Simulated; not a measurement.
# Ni/InAs/Co, plane by plane

A film of InAs between Ni and Co, with empty space beyond the electrodes. The atoms were relaxed with PBE.

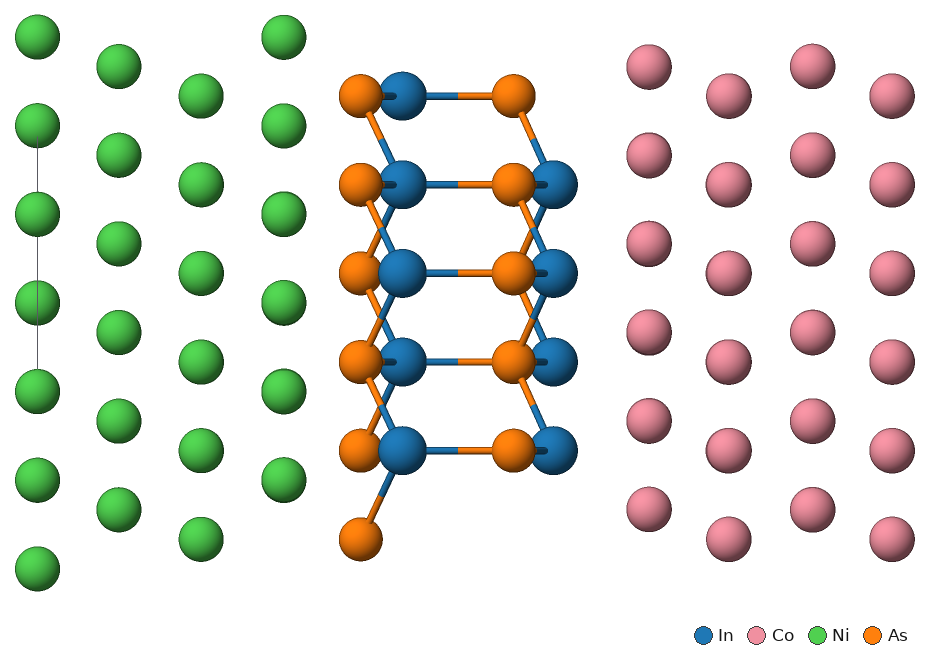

InAs has the zinc-blende structure here. Left to right the picture shows four planes of Ni, four planes that each hold In or As, and four planes of Co. From its first to its last plane the InAs film measures 4.72 Å. Next to it the electrodes' nearest planes stand 1.89 Å away on the left and 2.34 Å on the right. To share one net in the plane, the materials are stretched (+) or compressed (−) along the interface: Ni by +0.8 %, InAs by −0.8 % and Co by +0.7 %.

```
plane  atoms  distance to the next (Å)
    1   3 Ni                      1.99
    2   3 Ni                      2.02
    3   3 Ni                      2.02
    4   3 Ni                      1.89
    5   1 As                      1.02
    6   1 In                      2.72
    7   1 As                      0.97
    8   1 In                      2.34
    9   3 Co                      1.95
   10   3 Co                      2.06
   11   3 Co                      1.95
   12   3 Co
```

Measured cost: 28 s on 1 × NVIDIA GB200 with 8 threads of Arm Neoverse V2, shared host (relaxation of atoms, PBE, spin-polarised, InCo6Ni6As, 28 atoms, k-mesh 6×6×1, cutoff 420 eV).
